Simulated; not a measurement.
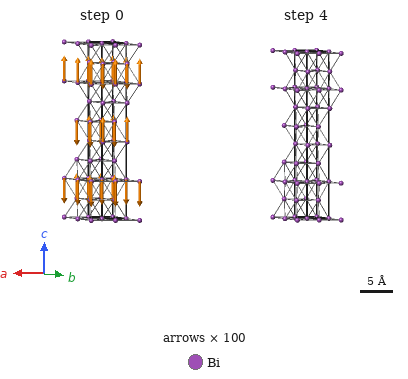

The structure of crystalline Bi (built on the samarium (9R)_166 type) (coarse preliminary run) before (left) and after (right) a relaxation, at one scale. The orange arrows give the displacements (the part carried along by the change of the cell is left out), magnified 100 times.

Style: ball-and-stick. Shown: the conventional cell (3 times the calculation's cell), repeated 2 × 2 × 1 with one cell outlined, from a free direction. Lengths and directions refer to the drawn axes.

Case: samarium (9R) type (R-3m, No. 166).

Computed with DFT r2SCAN, scalar-relativistic, plane waves, PAW.

Input file:
```yaml
crystal:
  lattice:
    - [1.9262338681, 1.1121116422, 9.3093674181]
    - [-1.9262338681, 1.1121116422, 9.3093674181]
    - [0.0, -2.2242232846, 9.3093674181]
  atoms:
    - { symbol: Bi, position: [0.0, 0.0, 0.0] }
    - { symbol: Bi, position: [0.22222, 0.22222, 0.22222] }
    - { symbol: Bi, position: [0.77778, 0.77778, 0.77778] }
basis:
  ecutwfc: 500
kpoints:
  mp_grid: { grid: [6, 6, 6] }
hamiltonian:
  xc: r2scan
scf:
  occupations: { method: gaussian, width: 0.1 }
  lower_state_search: "off"
output:
  forces: true
  stress: true
  eigenvalues: true
relax:
  adjacent_minimum: "off"
  f_tol: 0.04
  max_steps: 70
  cell: { stress_tol: 0.4 }
```

### What changed between the two?

Over 3 accepted moves (4 points after the start) the energy falls by 293 meV per atom. Largest force component: 0.083 eV/Å at the start, 0.026 eV/Å at the end. The pressure goes from −7.92 to −0.13 GPa. At 1 point the geometry stayed and the basis and grid were re-selected for the new cell (energy shift of 0.6 meV per atom at most each time). The largest moves relative to the cell, 0.040 Å, are those of Bi2 and Bi3. Bi3 goes along +c. The volume changes by −22.1 %, with a = b 3.852 → 3.487 Å (−9.5 %), c 27.928 → 26.556 Å (−4.9 %). Among the contacts that change: Bi1–Bi1 3.852 → 3.487 Å, Bi2–Bi3 3.818 → 3.505 Å, Bi1–Bi2 3.818 → 3.606 Å. The space group stays R-3m (No. 166). The run took roughly 28 core-seconds on a shared host.
